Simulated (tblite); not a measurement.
# Geometry relaxation of C$_{5}$H$_{12}$OSi (part 1 of 2)

System: C$_{5}$H$_{12}$OSi.
Method: GFN2-xTB geometry optimisation, gas phase (tblite 0.8.0).

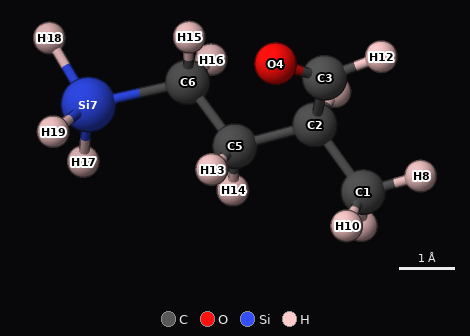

*The input geometry (ball-and-stick view, seen at a tilt; atoms are numbered from 1 in the order of the input).*

Input:
```
{"job": {"kind": "relax", "xc": "GFN2-xTB", "basis": "xTB"}, "charge": 0, "multiplicity": 1}
C     -2.249000    -1.022700    -0.142400
C     -1.109100    -0.433600     0.663200
C     -1.626300     0.761800     1.436000
O     -1.241400     1.924800     1.277300
C      0.083500    -0.095100    -0.230700
C      1.370300     0.167300     0.551600
Si     2.874700     0.604600    -0.485000
H     -3.100600    -1.265500     0.508300
H     -1.944100    -1.937000    -0.658400
H     -2.618300    -0.305600    -0.886600
H     -0.795300    -1.179600     1.418400
H     -2.434600     0.538300     2.167200
H     -0.163700     0.780800    -0.848700
H      0.264400    -0.928600    -0.933100
H      1.213700     0.992100     1.269900
H      1.614500    -0.721400     1.158700
H      3.177000    -0.514300    -1.407100
H      4.051400     0.811900     0.395900
H      2.623000     1.831100    -1.273000
```

The first line tells a small driver script what to run in tblite; the rest is the geometry in Å.

Hardware: 1 CPU thread, shared host.

Run as:
```bash
OMP_NUM_THREADS=1 python <driver script> task.json out
```

Output:
```
step      E/eV     max force
  0    -614.75936    2.701
  1    -614.78092    3.576
  2    -614.84581    0.372
  3    -614.85049    0.195
  4    -614.85634    0.193
  5    -614.85759    0.142
  6    -614.85952    0.098
  7    -614.86047    0.102
  8    -614.86115    0.056
  9    -614.86147    0.044
 10    -614.86176    0.056
 11    -614.86208    0.071
 12    -614.86241    0.052
 13    -614.86266    0.032
 14    -614.86281    0.028
 15    -614.86293    0.026
 16    -614.86306    0.032
 17    -614.86319    0.028
 18    -614.86329    0.022
 19    -614.86336    0.020
 20    -614.86342    0.022
 21    -614.86351    0.030
 22    -614.86359    0.024
 23    -614.86363    0.012
 24    -614.86366    0.012
 25    -614.86369    0.013
 26    -614.86372    0.017
 27    -614.86377    0.019
 28    -614.86381    0.016
 29    -614.86384    0.011
 30    -614.86386    0.009
```

Trajectory as extended XYZ (Å, eV, eV/Å), 25 of the 31 frames kept, from step=0 to step=30:
```
19
Properties=species:S:1:pos:R:3:forces:R:3 step=0 energy=-614.75936
C    -2.2490   -1.0227   -0.1424   -0.8830  -0.1250  -0.2040
C    -1.1091   -0.4336    0.6632    0.3140   0.0630   0.5090
C    -1.6263    0.7618    1.4360    0.8560   2.3210  -0.5610
O    -1.2414    1.9248    1.2773   -0.8600  -2.5260   0.4160
C     0.0835   -0.0951   -0.2307    0.3120   0.0680  -0.4300
C     1.3703    0.1673    0.5516   -0.2490   0.0040   0.7150
Si    2.8747    0.6046   -0.4850    0.5910   0.1880  -0.4920
H    -3.1006   -1.2655    0.5083    0.2320  -0.0070  -0.1360
H    -1.9441   -1.9370   -0.6584    0.0030   0.2050   0.1100
H    -2.6183   -0.3056   -0.8866    0.2160  -0.1740   0.1300
H    -0.7953   -1.1796    1.4184   -0.0690   0.1540  -0.1440
H    -2.4346    0.5383    2.1672    0.2180  -0.0160  -0.1890
H    -0.1637    0.7808   -0.8487    0.0370  -0.1300   0.2420
H     0.2644   -0.9286   -0.9331   -0.1180   0.1940   0.2840
H     1.2137    0.9921    1.2699   -0.1150  -0.3210  -0.2340
H     1.6145   -0.7214    1.1587   -0.1650   0.2140  -0.1280
H     3.1770   -0.5143   -1.4071   -0.0590   0.1840   0.1330
H     4.0514    0.8119    0.3959   -0.3020  -0.0480  -0.1750
H     2.6230    1.8311   -1.2730    0.0420  -0.2470   0.1530
19
Properties=species:S:1:pos:R:3:forces:R:3 step=1 energy=-614.78092
C    -2.2616   -1.0245   -0.1453   -0.0740   0.0560   0.0870
C    -1.1046   -0.4327    0.6705   -0.0230   0.1440  -0.0520
C    -1.6141    0.7949    1.4280   -1.0520  -3.4040   0.3090
O    -1.2537    1.8887    1.2832    1.0030   3.0670  -0.3850
C     0.0880   -0.0941   -0.2369    0.1310   0.0040   0.0830
C     1.3668    0.1673    0.5618    0.0750   0.0260   0.0200
Si    2.8831    0.6073   -0.4921    0.1930   0.0380  -0.1670
H    -3.0973   -1.2656    0.5063   -0.0460  -0.0670   0.0370
H    -1.9440   -1.9341   -0.6569   -0.0190   0.1340   0.0690
H    -2.6152   -0.3081   -0.8848    0.0880  -0.0230  -0.0270
H    -0.7963   -1.1774    1.4163   -0.0240   0.0730   0.0030
H    -2.4315    0.5381    2.1645    0.2450  -0.0160  -0.2340
H    -0.1632    0.7789   -0.8452    0.0200   0.0120   0.1160
H     0.2627   -0.9259   -0.9290   -0.0400   0.0420   0.1190
H     1.2121    0.9875    1.2666   -0.1610  -0.0820  -0.0010
H     1.6122   -0.7184    1.1569   -0.1240   0.0420   0.0090
H     3.1762   -0.5117   -1.4052   -0.0310   0.1080   0.0590
H     4.0471    0.8112    0.3933   -0.1880  -0.0230  -0.1180
H     2.6236    1.8276   -1.2709    0.0260  -0.1290   0.0730
19
Properties=species:S:1:pos:R:3:forces:R:3 step=2 energy=-614.84581
C    -2.2635   -1.0243   -0.1449   -0.0020   0.0370   0.0760
C    -1.1043   -0.4316    0.6709   -0.0130   0.0210  -0.1220
C    -1.6204    0.7738    1.4294    0.1430   0.2090  -0.1390
O    -1.2477    1.9071    1.2810   -0.1250  -0.3440   0.0640
C     0.0894   -0.0940   -0.2369    0.0870   0.0400   0.1230
C     1.3669    0.1675    0.5630    0.1140   0.0260  -0.0670
Si    2.8854    0.6079   -0.4940    0.0970   0.0210  -0.0960
H    -3.0973   -1.2661    0.5064   -0.0820  -0.0720   0.0550
H    -1.9442   -1.9328   -0.6562   -0.0140   0.1150   0.0620
H    -2.6143   -0.3085   -0.8848    0.0680   0.0000  -0.0390
H    -0.7966   -1.1766    1.4161   -0.0110   0.0330   0.0040
H    -2.4294    0.5380    2.1625    0.1630  -0.0500  -0.1680
H    -0.1630    0.7788   -0.8440    0.0240   0.0250   0.1090
H     0.2622   -0.9253   -0.9278   -0.0320   0.0090   0.0970
H     1.2107    0.9865    1.2662   -0.1640  -0.0430   0.0240
H     1.6110   -0.7177    1.1568   -0.1060   0.0100   0.0310
H     3.1759   -0.5106   -1.4046   -0.0200   0.0750   0.0320
H     4.0453    0.8110    0.3922   -0.1470  -0.0180  -0.0940
H     2.6239    1.8263   -1.2701    0.0220  -0.0950   0.0480
19
Properties=species:S:1:pos:R:3:forces:R:3 step=4 energy=-614.85634
C    -2.2657   -1.0217   -0.1411   -0.0180   0.0230   0.0180
C    -1.1034   -0.4309    0.6667    0.0540  -0.0130   0.0150
C    -1.6165    0.7718    1.4225    0.0030  -0.1290  -0.0300
O    -1.2499    1.9016    1.2826    0.0800   0.1690  -0.0480
C     0.0942   -0.0920   -0.2323    0.0020  -0.0070  -0.0230
C     1.3730    0.1693    0.5613   -0.0070   0.0060   0.0300
Si    2.8902    0.6087   -0.4994   -0.0830  -0.0310   0.0230
H    -3.1013   -1.2700    0.5092   -0.0130  -0.0050   0.0150
H    -1.9448   -1.9264   -0.6526    0.0030   0.0140   0.0210
H    -2.6100   -0.3088   -0.8866    0.0170   0.0160  -0.0100
H    -0.7977   -1.1736    1.4156   -0.0070   0.0210   0.0010
H    -2.4200    0.5340    2.1526    0.0190  -0.1090  -0.0530
H    -0.1612    0.7804   -0.8369    0.0330   0.0520   0.0640
H     0.2604   -0.9243   -0.9214    0.0090  -0.0120   0.0340
H     1.2011    0.9833    1.2671   -0.0730  -0.0120   0.0080
H     1.6047   -0.7168    1.1584   -0.0310   0.0040   0.0230
H     3.1748   -0.5067   -1.4034    0.0080  -0.0250  -0.0550
H     4.0371    0.8100    0.3871    0.0070   0.0080   0.0070
H     2.6251    1.8213   -1.2678   -0.0020   0.0300  -0.0390
19
Properties=species:S:1:pos:R:3:forces:R:3 step=5 energy=-614.85759
C    -2.2664   -1.0209   -0.1401   -0.0070   0.0160   0.0040
C    -1.1024   -0.4310    0.6661    0.0410  -0.0070   0.0190
C    -1.6152    0.7708    1.4205    0.0130  -0.0540  -0.0120
O    -1.2495    1.9018    1.2823    0.0660   0.1160  -0.0480
C     0.0952   -0.0918   -0.2318   -0.0050  -0.0090  -0.0310
C     1.3740    0.1697    0.5615   -0.0440  -0.0060   0.0440
Si    2.8898    0.6084   -0.5001   -0.0820  -0.0270   0.0260
H    -3.1022   -1.2708    0.5100    0.0020   0.0110   0.0070
H    -1.9449   -1.9250   -0.6516    0.0030  -0.0030   0.0140
H    -2.6090   -0.3086   -0.8872    0.0070   0.0170   0.0010
H    -0.7980   -1.1728    1.4156    0.0010   0.0050   0.0100
H    -2.4180    0.5315    2.1499    0.0010  -0.1040  -0.0390
H    -0.1603    0.7815   -0.8346    0.0310   0.0520   0.0490
H     0.2602   -0.9244   -0.9197    0.0180  -0.0190   0.0100
H     1.1981    0.9826    1.2673   -0.0540  -0.0010   0.0090
H     1.6031   -0.7165    1.1591   -0.0160   0.0010   0.0240
H     3.1748   -0.5063   -1.4040    0.0080  -0.0320  -0.0590
H     4.0357    0.8100    0.3862    0.0220   0.0100   0.0160
H     2.6253    1.8208   -1.2680   -0.0060   0.0370  -0.0450
19
Properties=species:S:1:pos:R:3:forces:R:3 step=6 energy=-614.85952
C    -2.2675   -1.0193   -0.1384    0.0180   0.0000  -0.0130
C    -1.1000   -0.4311    0.6653    0.0010   0.0080   0.0110
C    -1.6123    0.7698    1.4170    0.0320   0.0820   0.0160
O    -1.2478    1.9033    1.2808    0.0170  -0.0230  -0.0330
C     0.0967   -0.0915   -0.2315   -0.0150  -0.0130  -0.0240
C     1.3742    0.1701    0.5628   -0.0810  -0.0230   0.0500
Si    2.8874    0.6073   -0.5007   -0.0430  -0.0090   0.0120
H    -3.1037   -1.2718    0.5114    0.0260   0.0380  -0.0070
H    -1.9450   -1.9227   -0.6496    0.0020  -0.0230   0.0040
H    -2.6071   -0.3078   -0.8879   -0.0070   0.0160   0.0210
H    -0.7983   -1.1715    1.4159    0.0170  -0.0190   0.0220
H    -2.4146    0.5249    2.1445   -0.0100  -0.0670  -0.0240
H    -0.1581    0.7847   -0.8297    0.0260   0.0400   0.0190
H     0.2603   -0.9250   -0.9169    0.0310  -0.0230  -0.0350
H     1.1919    0.9814    1.2681   -0.0250   0.0180   0.0170
H     1.6000   -0.7161    1.1609    0.0050  -0.0090   0.0320
H     3.1748   -0.5065   -1.4065   -0.0030  -0.0210  -0.0440
H     4.0339    0.8101    0.3852    0.0190   0.0070   0.0120
H     2.6254    1.8209   -1.2694   -0.0100   0.0220  -0.0350
19
Properties=species:S:1:pos:R:3:forces:R:3 step=8 energy=-614.86115
C    -2.2672   -1.0179   -0.1376    0.0240  -0.0080  -0.0120
C    -1.0979   -0.4309    0.6651   -0.0160  -0.0010  -0.0020
C    -1.6087    0.7713    1.4149    0.0130   0.0400   0.0080
O    -1.2450    1.9049    1.2777   -0.0160  -0.0540  -0.0020
C     0.0970   -0.0921   -0.2323   -0.0090  -0.0120   0.0010
C     1.3707    0.1693    0.5663   -0.0180  -0.0120   0.0180
Si    2.8829    0.6059   -0.5004    0.0090   0.0070  -0.0070
H    -3.1035   -1.2704    0.5122    0.0280   0.0440  -0.0070
H    -1.9449   -1.9221   -0.6476   -0.0020  -0.0200  -0.0010
H    -2.6059   -0.3062   -0.8874   -0.0070   0.0100   0.0250
H    -0.7977   -1.1712    1.4172    0.0170  -0.0070   0.0060
H    -2.4122    0.5160    2.1385    0.0000   0.0100  -0.0120
H    -0.1548    0.7895   -0.8245    0.0170  -0.0010  -0.0050
H     0.2622   -0.9265   -0.9165    0.0220   0.0080  -0.0480
H     1.1851    0.9814    1.2699   -0.0120   0.0130   0.0170
H     1.5975   -0.7164    1.1644    0.0020  -0.0100   0.0370
H     3.1745   -0.5076   -1.4108   -0.0240   0.0200   0.0010
H     4.0331    0.8106    0.3847   -0.0200  -0.0030  -0.0150
H     2.6250    1.8219   -1.2725   -0.0100  -0.0250  -0.0030
19
Properties=species:S:1:pos:R:3:forces:R:3 step=9 energy=-614.86147
C    -2.2665   -1.0179   -0.1378    0.0160  -0.0050  -0.0060
C    -1.0979   -0.4310    0.6652   -0.0010  -0.0100  -0.0060
C    -1.6080    0.7718    1.4150   -0.0010  -0.0140  -0.0030
O    -1.2445    1.9049    1.2768   -0.0100  -0.0190   0.0030
C     0.0967   -0.0926   -0.2326    0.0040  -0.0090   0.0050
C     1.3694    0.1689    0.5675    0.0110  -0.0040   0.0080
Si    2.8821    0.6058   -0.5004    0.0040   0.0040  -0.0030
H    -3.1028   -1.2690    0.5122    0.0170   0.0350   0.0000
H    -1.9450   -1.9227   -0.6474   -0.0020  -0.0130  -0.0020
H    -2.6060   -0.3056   -0.8867   -0.0020   0.0080   0.0170
H    -0.7971   -1.1714    1.4176    0.0120   0.0010  -0.0030
H    -2.4120    0.5145    2.1373    0.0010   0.0250  -0.0050
H    -0.1538    0.7904   -0.8237    0.0130  -0.0120  -0.0050
H     0.2632   -0.9267   -0.9177    0.0140   0.0210  -0.0360
H     1.1838    0.9818    1.2706   -0.0110   0.0020   0.0110
H     1.5972   -0.7167    1.1659   -0.0050  -0.0020   0.0320
H     3.1740   -0.5075   -1.4118   -0.0270   0.0260   0.0080
H     4.0327    0.8106    0.3845   -0.0240  -0.0040  -0.0170
H     2.6246    1.8217   -1.2732   -0.0100  -0.0290   0.0020
19
Properties=species:S:1:pos:R:3:forces:R:3 step=10 energy=-614.86176
C    -2.2657   -1.0180   -0.1381    0.0040  -0.0020  -0.0010
C    -1.0978   -0.4312    0.6652    0.0180  -0.0160  -0.0100
C    -1.6074    0.7720    1.4150   -0.0120  -0.0530  -0.0140
O    -1.2442    1.9045    1.2762    0.0000   0.0150   0.0040
C     0.0966   -0.0931   -0.2328    0.0200  -0.0030   0.0050
C     1.3685    0.1684    0.5687    0.0300   0.0020   0.0030
Si    2.8814    0.6057   -0.5003   -0.0100  -0.0020   0.0070
H    -3.1017   -1.2671    0.5121    0.0040   0.0210   0.0090
H    -1.9450   -1.9234   -0.6473   -0.0040  -0.0060  -0.0020
H    -2.6061   -0.3050   -0.8857    0.0060   0.0070   0.0050
H    -0.7964   -1.1716    1.4179    0.0070   0.0060  -0.0090
H    -2.4118    0.5137    2.1363   -0.0020   0.0300   0.0040
H    -0.1527    0.7909   -0.8232    0.0090  -0.0190  -0.0020
H     0.2643   -0.9264   -0.9194    0.0060   0.0290  -0.0200
H     1.1825    0.9821    1.2714   -0.0090  -0.0110   0.0020
H     1.5970   -0.7170    1.1678   -0.0100   0.0070   0.0240
H     3.1729   -0.5069   -1.4124   -0.0260   0.0220   0.0080
H     4.0320    0.8106    0.3840   -0.0190  -0.0030  -0.0130
H     2.6241    1.8210   -1.2739   -0.0130  -0.0250   0.0020
19
Properties=species:S:1:pos:R:3:forces:R:3 step=11 energy=-614.86208
C    -2.2647   -1.0181   -0.1384   -0.0060   0.0010   0.0040
C    -1.0974   -0.4318    0.6649    0.0330  -0.0170  -0.0120
C    -1.6069    0.7716    1.4146   -0.0170  -0.0660  -0.0200
O    -1.2441    1.9039    1.2756    0.0070   0.0330   0.0030
C     0.0969   -0.0938   -0.2329    0.0340   0.0040   0.0030
C     1.3680    0.1679    0.5701    0.0340   0.0050   0.0010
Si    2.8804    0.6056   -0.5002   -0.0240  -0.0080   0.0170
H    -3.1006   -1.2645    0.5122   -0.0090   0.0050   0.0180
H    -1.9452   -1.9243   -0.6471   -0.0070   0.0020  -0.0030
H    -2.6060   -0.3042   -0.8845    0.0130   0.0040  -0.0080
H    -0.7955   -1.1716    1.4180    0.0040   0.0040  -0.0120
H    -2.4117    0.5135    2.1351   -0.0070   0.0270   0.0110
H    -0.1512    0.7911   -0.8226    0.0050  -0.0190   0.0010
H     0.2656   -0.9255   -0.9217    0.0010   0.0310  -0.0040
H     1.1807    0.9822    1.2723   -0.0040  -0.0190  -0.0060
H     1.5964   -0.7172    1.1704   -0.0110   0.0150   0.0140
H     3.1712   -0.5058   -1.4130   -0.0240   0.0110   0.0030
H     4.0307    0.8105    0.3831   -0.0060   0.0000  -0.0050
H     2.6233    1.8196   -1.2745   -0.0160  -0.0130  -0.0020
19
Properties=species:S:1:pos:R:3:forces:R:3 step=12 energy=-614.86241
C    -2.2636   -1.0182   -0.1387   -0.0140   0.0040   0.0070
C    -1.0963   -0.4327    0.6643    0.0350  -0.0120  -0.0110
C    -1.6063    0.7705    1.4136   -0.0140  -0.0470  -0.0180
O    -1.2440    1.9032    1.2750    0.0110   0.0280  -0.0020
C     0.0980   -0.0944   -0.2329    0.0360   0.0090  -0.0020
C     1.3681    0.1674    0.5718    0.0230   0.0030   0.0020
Si    2.8790    0.6053   -0.4998   -0.0280  -0.0090   0.0220
H    -3.0994   -1.2616    0.5128   -0.0160  -0.0090   0.0230
H    -1.9455   -1.9252   -0.6469   -0.0120   0.0080  -0.0040
H    -2.6056   -0.3031   -0.8834    0.0200   0.0010  -0.0200
H    -0.7943   -1.1716    1.4180    0.0040  -0.0040  -0.0110
H    -2.4114    0.5136    2.1338   -0.0110   0.0170   0.0130
H    -0.1494    0.7911   -0.8218    0.0010  -0.0110   0.0010
H     0.2672   -0.9238   -0.9244    0.0010   0.0230   0.0070
H     1.1785    0.9820    1.2733    0.0030  -0.0200  -0.0100
H     1.5954   -0.7171    1.1737   -0.0080   0.0180   0.0060
H     3.1688   -0.5043   -1.4136   -0.0210  -0.0050  -0.0050
H     4.0291    0.8104    0.3819    0.0100   0.0030   0.0070
H     2.6220    1.8178   -1.2753   -0.0210   0.0010  -0.0060
19
Properties=species:S:1:pos:R:3:forces:R:3 step=14 energy=-614.86281
C    -2.2630   -1.0180   -0.1387   -0.0080   0.0050   0.0060
C    -1.0937   -0.4342    0.6630    0.0010   0.0020   0.0010
C    -1.6058    0.7686    1.4116    0.0020   0.0150   0.0020
O    -1.2437    1.9022    1.2742    0.0040  -0.0110  -0.0090
C     0.1009   -0.0947   -0.2329    0.0030   0.0070  -0.0030
C     1.3689    0.1668    0.5741   -0.0060  -0.0010   0.0050
Si    2.8764    0.6048   -0.4986    0.0040   0.0020   0.0050
H    -3.0988   -1.2585    0.5145   -0.0060  -0.0120   0.0110
H    -1.9467   -1.9257   -0.6468   -0.0180   0.0090  -0.0030
H    -2.6039   -0.3019   -0.8830    0.0200  -0.0060  -0.0190
H    -0.7925   -1.1720    1.4175    0.0080  -0.0160  -0.0080
H    -2.4114    0.5141    2.1323   -0.0060  -0.0010   0.0000
H    -0.1471    0.7909   -0.8206    0.0010   0.0100  -0.0020
H     0.2694   -0.9211   -0.9272    0.0110  -0.0020   0.0060
H     1.1757    0.9810    1.2742    0.0100   0.0010   0.0010
H     1.5938   -0.7162    1.1782    0.0030   0.0030   0.0030
H     3.1647   -0.5028   -1.4147   -0.0190  -0.0160  -0.0060
H     4.0276    0.8105    0.3807    0.0190   0.0040   0.0110
H     2.6193    1.8155   -1.2765   -0.0250   0.0070  -0.0030
19
Properties=species:S:1:pos:R:3:forces:R:3 step=15 energy=-614.86293
C    -2.2631   -1.0178   -0.1385   -0.0030   0.0030   0.0030
C    -1.0928   -0.4346    0.6627   -0.0130   0.0040   0.0060
C    -1.6057    0.7682    1.4111    0.0070   0.0230   0.0090
O    -1.2435    1.9018    1.2738    0.0010  -0.0180  -0.0100
C     0.1018   -0.0945   -0.2329   -0.0120   0.0030   0.0000
C     1.3691    0.1667    0.5747   -0.0090  -0.0010   0.0030
Si    2.8758    0.6047   -0.4981    0.0190   0.0060  -0.0050
H    -3.0989   -1.2582    0.5153    0.0020  -0.0060   0.0020
H    -1.9475   -1.9256   -0.6469   -0.0170   0.0050  -0.0020
H    -2.6029   -0.3018   -0.8836    0.0150  -0.0070  -0.0120
H    -0.7919   -1.1725    1.4171    0.0090  -0.0150  -0.0090
H    -2.4116    0.5143    2.1321   -0.0010  -0.0030  -0.0060
H    -0.1466    0.7910   -0.8203    0.0020   0.0140  -0.0020
H     0.2701   -0.9203   -0.9276    0.0140  -0.0080   0.0030
H     1.1754    0.9807    1.2743    0.0090   0.0100   0.0070
H     1.5935   -0.7158    1.1793    0.0060  -0.0040   0.0050
H     3.1632   -0.5028   -1.4151   -0.0190  -0.0120  -0.0010
H     4.0277    0.8106    0.3808    0.0130   0.0030   0.0060
H     2.6179    1.8152   -1.2769   -0.0230   0.0020   0.0030
```

The GFN2-xTB geometry optimisation behind this (19 atoms in its input) took 0.2 s (wall time) on one thread of Arm Neoverse V1, with a peak memory of 0.18 GiB. The machine was shared with other jobs.
